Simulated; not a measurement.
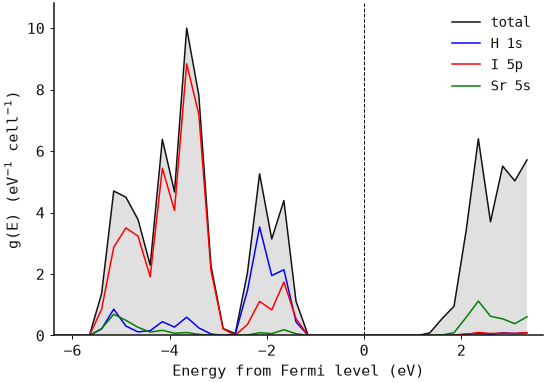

What does this figure show?

Density of states of SrHI, space group P1 (No. 1), 6 atoms in the cell. Method: DFT with LDA, PAW plane waves, no spin polarisation, 4×4×3 k mesh. Energies are counted from the Fermi level. The partial curves are projected on Löwdin-orthogonalised atomic shells; they sum to less than the total at higher energies, where shells without a projector contribute.

There is a gap; over the k points computed it is 2.78 eV. By projected weight, the top eV of the valence band is H 1s (65 %) and I 5p (35 %). The upper group of valence states starts about 4.0 eV under the valence-band top (which lies at −1.4 eV on this axis), with a gap beneath it; it holds about 16 electrons a cell. The tallest peak in the window is at −3.7 eV; by projected weight it is I 5p almost alone.

The structure was built from a prototype or by substitution, so it need not be a known phase. The atoms aren't at rest in this cell (largest force 2.4 eV/Å), so the relaxed material can differ. Spin-orbit coupling is left out, which matters for I.

Run time: the run behind this (6 atoms in its input) needed 17 s (wall time) on one thread of Arm Neoverse V1. Launch command: `dft run input.yaml --threads 1 --pin off --max-ram 2560MiB --backend cpu --events-out ev --progress --plain --runs-dir out`. The host was shared, so the time is rough. The program was a development build.
